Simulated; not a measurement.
# Metal on semiconductor: Si/CaF2/NiSi2, part 5 of 5

Aim: where the metal's Fermi level sits in the semiconductor's gap in Si/CaF2/NiSi2, and what the stack passes. The semiconductor is Si diamond(111), undoped, with its far face capped by hydrogen, and the metal is NiSi2 fluorite(111), with CaF2 fluorite(111) between them (whole trilayers). After relaxation the nearest pair at the metal is Si–F at 3.74 Å, at a slant, too long for a bond. The common net has a side of 3.868 Å, which strains the semiconductor by +0.0 %, the layer between by -0.7 % and the metal by +0.7 %, against typed lattice constants near PBE's. The first steps treat the bulk crystals alone.

PBE DFT, plane waves, PAW files (the session's first sound run).

So far. Step 6 (T(E) from the semiconductor into the metal, atomic …): The semiconductor's channels close between -0.35 and +0.30 eV. In the worse lead the potential repeats within 9.7 meV, which the program lets pass. Step 7 (The contact's transmission, atomic planes in the …): The semiconductor's channels close between -0.35 and +0.30 eV. In the worse lead the potential repeats within 9.7 meV, which the program lets pass.

## (8) The series together

Times are for 8 threads of Intel Xeon Platinum 8375C at 2.90GHz (Ice Lake), shared host. The runs compared:

```tsv
no.	gap between the electrodes (Å)	potential step in the lower lead (meV)	time	memory (GiB)
1	10.83	2.3	3.2 min	10
2	14.02	2.4	3.5 min	11
3	17.22	2.3	3.8 min	12
```

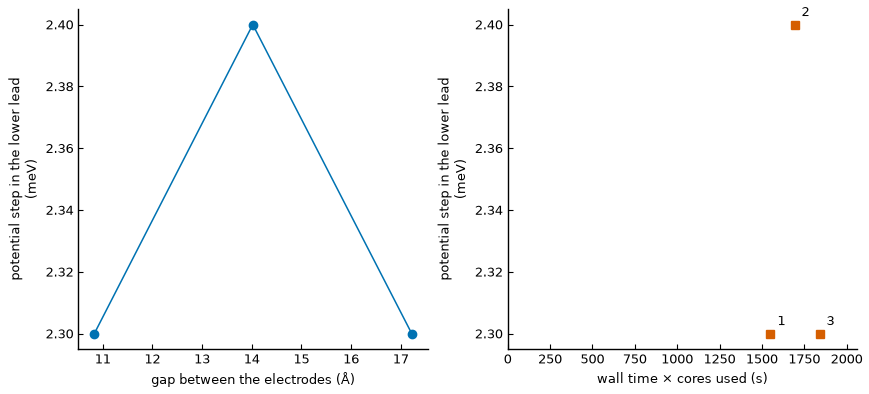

The series as plots; the last panel sets the first result against cost, with the runs numbered as in the table.

The runs together. Transmission, zone mean against energy, zero at the Fermi level:

```tsv
energy (eV)	10.83	14.02	17.22
-2.5000	5.4e-6	1.8e-7	4.5e-9
-2.2500	4.3e-6	1.2e-7	2.8e-9
-2.0000	4.1e-6	1.1e-7	2.2e-9
-1.7500	4.5e-6	1.0e-7	2.1e-9
-1.5000	4.3e-6	9.3e-8	1.9e-9
-1.2500	5.0e-6	9.9e-8	1.9e-9
-1.0000	4.7e-6	9.0e-8	1.8e-9
-0.7500	4.0e-6	8.6e-8	1.8e-9
-0.5000	1.5e-6	3.3e-8	6.7e-10
-0.2500	0	0	0
0.0000	0	0	0
0.2500	0	0	0
0.5000	6.4e-7	5.3e-9	1.6e-11
0.7500	4.4e-7	4.5e-9	1.6e-11
1.0000	7.9e-7	7.5e-9	4.5e-11
1.2500	2.1e-6	4.6e-8	1.6e-9
1.5000	6.0e-6	1.9e-7	8.2e-9
1.7500	4.6e-6	7.5e-8	2.3e-9
2.0000	2.2e-5	5.6e-7	1.9e-8
2.1000	2.9e-4	1.1e-5	4.2e-7
2.2000	2.7e-4	1.0e-5	4.3e-7
2.2500	1.0e-4	4.0e-6	2.0e-7
2.3000	1.9e-4	1.0e-5	6.3e-7
2.5000	2.1e-4	8.9e-6	5.1e-7
```

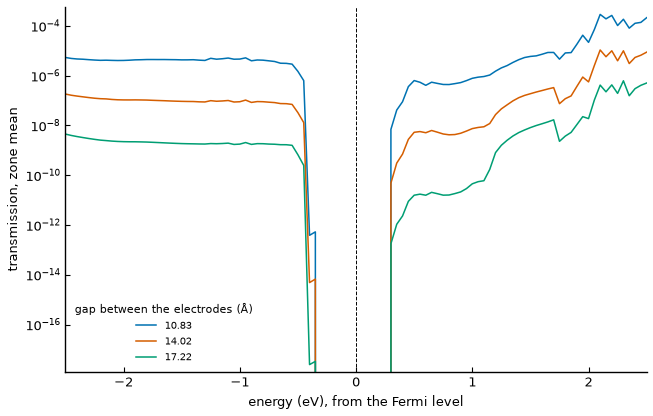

Transmission, zone mean, plotted against energy.

## (9) The first cell with another functional, cutoff 500 eV

This step: r2SCAN DFT, plane waves, PAW files; ballistic transmission by layer matching between semi-infinite leads.

System of this step: Si/CaF2/NiSi2. The cell holds 53 atoms: 37 Si, 4 F, 2 Ca, 9 Ni and 1 H. Cell: a = 3.868 Å, b = 3.868 Å, c = 95.191 Å, α = 90.0°, β = 90.0°, γ = 120.0°. Regions: left electrode, 20 atoms (20 Si); barrier, 6 atoms (4 F and 2 Ca); right electrode, 26 atoms (17 Si and 9 Ni). Vacuum lies along c.

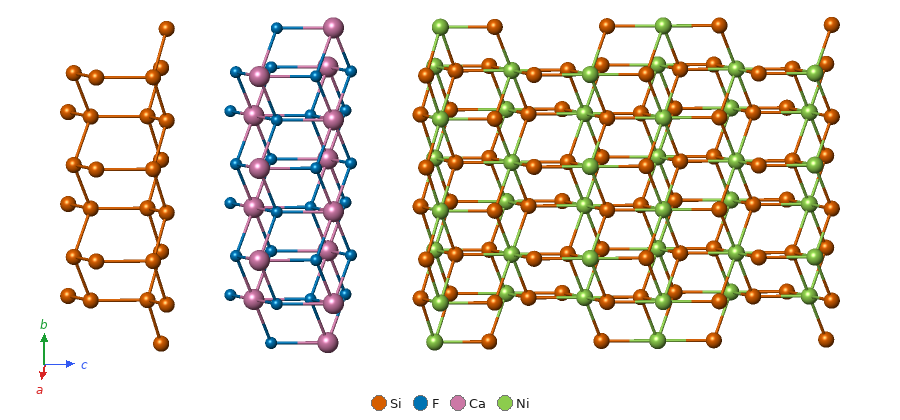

The cell of this step (silicon orange, fluorine blue, calcium pink, nickel green, hydrogen grey). Drawn is a stretch of 32 Å of the 67 Å that the atoms span along c, seen along the normal of the bc plane, with neighbouring cells across it.

r2SCAN opens the gap somewhat, so the first cell is run again with it to see how the barriers share the change.

The input, input.yaml:

```yaml
crystal:
  lattice:
    - [3.868, 0.0, 0.0]
    - [-1.934, 3.3497862618, 0.0]
    - [0.0, 0.0, 95.190622691]
  atoms:
    - { symbol: Si, position: [0.66666667, 0.33333333, 0.1628311651] }
    - { symbol: Si, position: [0.0, 0.0, 0.1711251386] }
    - { symbol: Si, position: [0.0, 0.0, 0.1960070591] }
    - { symbol: Si, position: [0.33333333, 0.66666667, 0.2043010326] }
    - { symbol: Si, position: [0.33333333, 0.66666667, 0.2291829532] }
    - { symbol: Si, position: [0.66666667, 0.33333333, 0.2374769267] }
    - { symbol: Si, position: [0.66666667, 0.33333333, 0.2623588472] }
    - { symbol: Si, position: [0.0, 0.0, 0.2706528207] }
    - { symbol: Si, position: [0.0, 0.0, 0.2955347412] }
    - { symbol: Si, position: [0.33333333, 0.66666667, 0.3038287147] }
    - { symbol: Si, position: [0.33333333, 0.66666667, 0.3287106352] }
    - { symbol: Si, position: [0.66666667, 0.33333333, 0.3370046087] }
    - { symbol: Si, position: [0.66666667, 0.33333333, 0.3618865293] }
    - { symbol: Si, position: [0.0, 0.0, 0.3701805028] }
    - { symbol: Si, position: [0.0, 0.0, 0.3950624233] }
    - { symbol: Si, position: [0.33333333, 0.66666667, 0.4033563968] }
    - { symbol: Si, position: [0.33333333, 0.66666667, 0.4282383173] }
    - { symbol: Si, position: [0.66666667, 0.33333333, 0.4365322908] }
    - { symbol: Si, position: [0.66666667, 0.33333333, 0.4616045908] }
    - { symbol: Si, position: [0.0, 0.0, 0.4684336343] }
    - { symbol: F, position: [0.33333333, 0.66666667, 0.4998484425] }
    - { symbol: Ca, position: [0.66666667, 0.33333333, 0.5085307353] }
    - { symbol: F, position: [0.0, 0.0, 0.5170126759] }
    - { symbol: F, position: [0.66666667, 0.33333333, 0.533532089] }
    - { symbol: Ca, position: [0.0, 0.0, 0.542046874] }
    - { symbol: F, position: [0.33333333, 0.66666667, 0.5506140182] }
    - { symbol: Si, position: [0.66666667, 0.33333333, 0.5821710751] }
    - { symbol: Ni, position: [0.0, 0.0, 0.5892369592] }
    - { symbol: Si, position: [0.33333333, 0.66666667, 0.5967536876] }
    - { symbol: Si, position: [0.0, 0.0, 0.6132582191] }
    - { symbol: Ni, position: [0.33333333, 0.66666667, 0.6215340025] }
    - { symbol: Si, position: [0.66666667, 0.33333333, 0.6298097858] }
    - { symbol: Si, position: [0.33333333, 0.66666667, 0.6463143173] }
    - { symbol: Ni, position: [0.66666667, 0.33333333, 0.6545901006] }
    - { symbol: Si, position: [0.0, 0.0, 0.6628658839] }
    - { symbol: Si, position: [0.66666667, 0.33333333, 0.6793704155] }
    - { symbol: Ni, position: [0.0, 0.0, 0.6876461988] }
    - { symbol: Si, position: [0.33333333, 0.66666667, 0.6959219821] }
    - { symbol: Si, position: [0.0, 0.0, 0.7124265136] }
    - { symbol: Ni, position: [0.33333333, 0.66666667, 0.7207022969] }
    - { symbol: Si, position: [0.66666667, 0.33333333, 0.7289780803] }
    - { symbol: Si, position: [0.33333333, 0.66666667, 0.7454826118] }
    - { symbol: Ni, position: [0.66666667, 0.33333333, 0.7537583951] }
    - { symbol: Si, position: [0.0, 0.0, 0.7620341784] }
    - { symbol: Si, position: [0.66666667, 0.33333333, 0.7785387099] }
    - { symbol: Ni, position: [0.0, 0.0, 0.7868144933] }
    - { symbol: Si, position: [0.33333333, 0.66666667, 0.7950902766] }
    - { symbol: Si, position: [0.0, 0.0, 0.8115948081] }
    - { symbol: Ni, position: [0.33333333, 0.66666667, 0.8198705914] }
    - { symbol: Si, position: [0.66666667, 0.33333333, 0.8281463747] }
    - { symbol: Si, position: [0.33333333, 0.66666667, 0.8446509063] }
    - { symbol: Ni, position: [0.66666667, 0.33333333, 0.8529266896] }
    - { symbol: H, position: [0.66666667, 0.33333333, 0.1470733104] }
kpoints:
  mp_grid: { grid: [8, 8, 1] }
scf:
  occupations: { method: fermi_dirac, width: 0.1 }
  max_iter: 150
hamiltonian:
  xc: r2scan
efield:
  axis: 3
  dipole_correction: true
output:
  transmission:
    kmesh: [12, 12]
    e_range: [-2.5, 2.5]
    de: 0.05
    leads: [[8, 10], [38, 41]]
  dos: { projected: true, e_range: [-6, 5], de: 0.05 }
  write_potential: true
  write_density: true
  volumetric_format: npy
```

Run with:

```bash
$ dft run input.yaml --threads 8 --pin off --max-ram 24576MiB --backend cpu --events-out ev --progress --plain --runs-dir out
```

Numbers of over 12 decimals in the logs are rounded to 6 here.

What it wrote:

```text
[...]
Crystal: 53 atoms, lattice volume = 1233.382 Å³
Basis set: ecut = 500 eV, 31109 PW (Γ), exchange–correlation on 120×120×2880 points (64 copies of the dense FFT grid, shifted against one another)
Bands: 233, of which v1, the nominal top of the filled ones, is band 180 counted from 1 (179 counted from 0)
Symmetry: 6 space group operations
[...]
k-points: 10 of 64 (time reversal used)
[...]
SCF iter   1: F=—  HF=-83168.992519 eV  |F-HF|=—  |Δ(HF+E_count)|=         —  Δρ=1.16e-2  dr2=4.13e1  dr2_τ=7.93e-1  ethr=1.77e-3  p=-0.023 e·Å  D=-3.36e-3 V/Å  ΔV_dip=0.32 eV  dr2_dipole=9.59e0  V_vac-E_F(+/−)=3.84/3.52 eV  ⟨swp⟩=8.9  Hψ=12282  notcnv=0  defer=97
[...]
SCF iter  18: F=-83169.552324 eV  HF=-83169.552324 eV  |F-HF|=2.96e-8  |Δ(HF+E_count)|=   4.94e-8  Δρ=1.18e-6  dr2=4.34e-8  dr2_τ=5.01e-10  ethr=2.79e-11  p=0.027 e·Å  D=3.89e-3 V/Å  ΔV_dip=-0.37 eV  dr2_dipole=4.57e-9  V_vac-E_F(+/−)=4.01/4.38 eV  ⟨swp⟩=18.1  Hψ=10491  notcnv=0
SCF 1 converged in 18 iterations: F = -83169.552324 eV  dr2 = 4.34e-8
[...]
transmission: 123 of 1197 steps passed
transmission: 249 of 1197 steps passed
[...]
transmission: 1197 of 1197 steps passed
[...]
SCF converged after 18 iterations
Free energy (F): -83169.552324 eV
[...]
Internal energy: -83169.221451 eV  (E = F + TS)
E sigma→0 (E₀):  -83169.386888 eV
Entropy (-TS):   -0.330873 eV (-6.243 meV/atom)
Fermi energy:    4.833250 eV
Dipole field:    D = 0.003925 V/Å  (p = 0.026755 e·Å, saw-weighted, corrected)
Work function:   Φ+ = 4.0094 eV   Φ− = 4.3831 eV
[...]
--- Band table (eV; the first three rows and the last of 10) ---
  k-point 0: bands = [... 176 lower, 5.5704, 5.6896, 5.9334, 5.9334, 5.9718, 6.2389, 6.2506, 6.3060, ... 49 higher]
  k-point 1: bands = [... 176 lower, 5.1999, 5.2287, 5.4561, 5.4850, 5.5451, 5.6558, 5.8190, 5.9667, ... 49 higher]
  k-point 2: bands = [... 176 lower, 4.3958, 4.5787, 4.6979, 4.7533, 4.9433, 4.9552, 5.1520, 5.3460, ... 49 higher]
  k-point 9: bands = [... 176 lower, 3.2173, 3.6615, 3.8504, 4.4502, 4.6075, 4.6327, 5.2738, 5.5803, ... 49 higher]
--- Transmission ---
  basis      : 139 plane waves across, 63 finite elements along
  points     : 19, standing for a mesh of 12 x 12
[...]
channels       : 0.000000e0 a spin
[...]
slowest decay  : 0.0925 /Å at (0.0000, 0.0000)
[...]
channels       : 9.513889e-1 a spin
[...]
slowest decay  : 0.0397 /Å at (0.4167, 0.1667)
  junction   : crystal 0 to crystal 1, 29.71 to 67.03 Å
    transmission   : 0.000000e0 a spin
[...]
```

Run time: 5.7 min. Hardware: 8 threads of Intel Xeon Platinum 8375C at 2.90GHz (Ice Lake), shared host; peak memory 15 GiB.

Numbers from this step:

```yaml
free_energy: -83169.5523 eV
fermi_energy: 4.833 eV
channels_of_the_upper_lead: 0.9514
potential_step_in_the_lower_lead: 3 meV
potential_step_in_the_upper_lead: 8.1 meV
work_function_upper_face: 4.009 eV
work_function_lower_face: 4.383 eV
dipole_along_the_normal: 0.02675 e·Å
dipole_field: 0.003925 V/Å
```

One spin. Table of transmission, zone mean by energy, zero at the Fermi level:

```tsv
energy (eV)	transmission, zone mean
-2.500	3.0e-6
-2.000	3.0e-6
-1.500	3.0e-6
-1.000	2.8e-6
-0.500	2.2e-7
0.000	0
0.500	1.6e-7
1.000	3.5e-7
1.500	1.8e-6
2.000	1.6e-4
2.200	1.0e-4
2.400	1.7e-4
2.500	6.2e-5
```

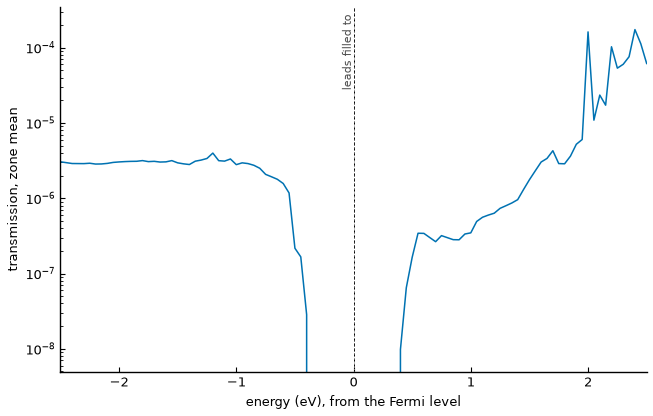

Transmission, zone mean, plotted against energy.

One spin. The open channels, zone mean by energy, zero at the Fermi level:

```tsv
energy (eV)	lower lead	upper lead
-2.5000	1.72	1.80
-2.2500	1.59	1.88
-2.0000	1.47	1.80
-1.7500	1.13	1.67
-1.5000	0.854	1.40
-1.2500	0.646	1.23
-1.0000	0.354	1.02
-0.7500	0.146	0.896
-0.5000	0.0625	0.604
-0.2500	0	0.833
0.0000	0	0.951
0.2500	0	1.16
0.5000	0.0417	1.28
0.7500	0.292	1.63
1.0000	0.5	1.80
1.2500	0.833	2.05
1.5000	1.15	1.55
1.7500	1.49	0.889
2.0000	1.99	0.938
2.2500	2.15	2.62
2.5000	2.28	2.93
```

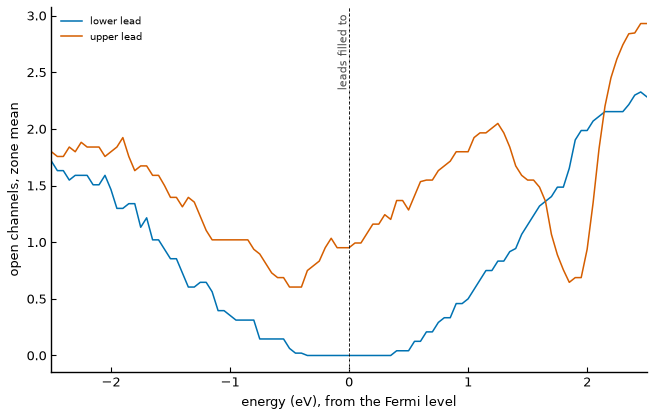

Open channels, zone mean, plotted against energy.

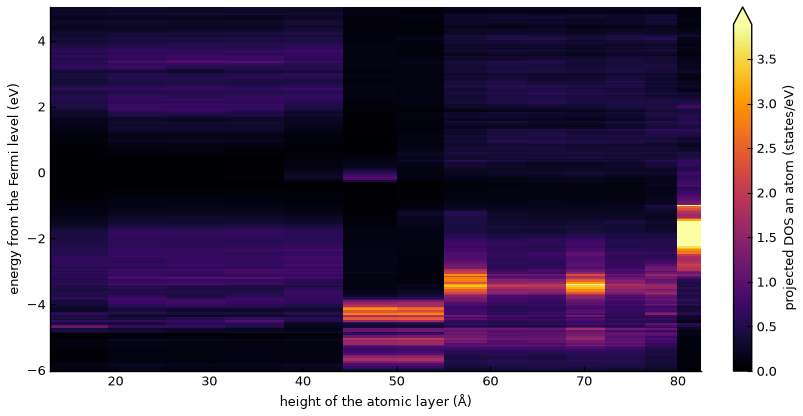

Projected DOS an atom over height of the atomic layer and energy from the Fermi level. Layers: H Si Si Si Si Si Si Si Si Si Si Si Si Si Si Si Si Si Si Si Si F Ca F F Ca F Si Ni Si Si Ni Si Si Ni Si Si Ni Si Si Ni Si Si Ni Si Si Ni Si Si Ni Si Si Ni; projections on atoms miss part of the total, and the computed bands can run out at the top of the range; a column is the mean of 4 neighbouring layers, the last of those left over.

The semiconductor's channels close between -0.40 and +0.40 eV. In the worse lead the potential repeats within 8.1 meV, which the program lets pass.

## (10) A check of the settings

This step: PBE DFT, plane waves, PAW files; ballistic transmission by layer matching between semi-infinite leads; changed: kpoints.mp_grid = "Mp_grid".

This run repeats an earlier one, its twin (the mis run, 6 atomic planes between the electrodes), with two settings changed (kpoints.mp_grid.grid, kpoints.Mp_grid.grid; files written aside). The setting was drawn as a possible misstep, on purpose. Where the input is shown as a difference, that is against the step before, not the twin.

input.yaml, as its differences from that of step 9:

```diff
@@ -60,3 +60,3 @@
 kpoints:
-  mp_grid: { grid: [8, 8, 1] }
+  Mp_grid: { grid: [8, 8, 1] }
 scf:
@@ -65,3 +65,3 @@
 hamiltonian:
-  xc: r2scan
+  xc: pbe
 efield:
```

What it wrote:

```text
Error: YAML parse error: error: line 61 column 3: unknown field `Mp_grid`, expected one of mp_grid, list, band_path, initial_grid, further_shifts
  --> <input>:61:3
   |
59 |     - { symbol: H, position: [0.66666667, 0.33333333, 0.1470733104]…
60 | kpoints:
61 |   Mp_grid: { grid: [8, 8, 1] }
   |   ^ unknown field `Mp_grid`, expected one of mp_grid, list, band_path, initial_grid, further_shifts
62 | scf:
63 |   occupations: { method: fermi_dirac, width: 0.1 }
   |
```

Wall time 0.03 s (8 threads); peak memory 0.028 GiB.

The program refused the input before any cycle.

The program's message: “Error: YAML parse error: error: line 61 column 3: unknown field `Mp_grid`, expected one of mp_grid, list, band_path, initial_grid, further_shifts”

A key was misspelt on purpose.

## (11) Results

| Item | Value |
| --- | --- |
| valence edge of the semiconductor lead against the Fermi level, 6 planes | -0.35 eV |
| conduction edge of the semiconductor lead against the Fermi level, 6 planes | +0.30 eV |
| valence edge of the semiconductor lead against the Fermi level, 9 planes | -0.35 eV |
| conduction edge of the semiconductor lead against the Fermi level, 9 planes | +0.30 eV |
| valence edge of the semiconductor lead against the Fermi level, 12 planes | -0.35 eV |
| conduction edge of the semiconductor lead against the Fermi level, 12 planes | +0.30 eV |
| valence edge of the semiconductor lead against the Fermi level, r2SCAN | -0.40 eV |
| conduction edge of the semiconductor lead against the Fermi level, r2SCAN | +0.40 eV |

**Reading.** The metal's Fermi level lies in the gap of the semiconductor, 0.30 eV under the first conduction channel and 0.35 eV over the last valence one, as read in the lead, away from the contact; bands can bend on the way there. The edges are read from the typed mesh and energy grid, to 0.05 eV at best. Adding 6 atomic planes to the layer under the metal moves the conduction edge by +0.00 eV, about one grid step or less. r2SCAN moves the edges to -0.40 and +0.40 eV, 0.80 eV apart on the grid against 0.65 eV. The semiconductor is undoped and only a few nanometres thick, with its far face capped by hydrogen. A semilocal functional narrows gaps, and the two barriers add up to the gap, so their sum is too small. No spin-orbit coupling, phonons, disorder or image charges enter; the interfaces are ordered, one cell wide and lattice-matched by strain. Semilocal gaps are too small, which can bring a band edge of the barrier nearer to the Fermi level than it is.

[Logs are printed without paths, hosts, clocks, repeated set-up lines and the standing remarks that a program may print on its own settings, such as how far it seeks lower states.]

[Hosts, paths, dates, database ids (printed as entryN), source tags and the programs' standing remarks are cut or masked in the printed files.]
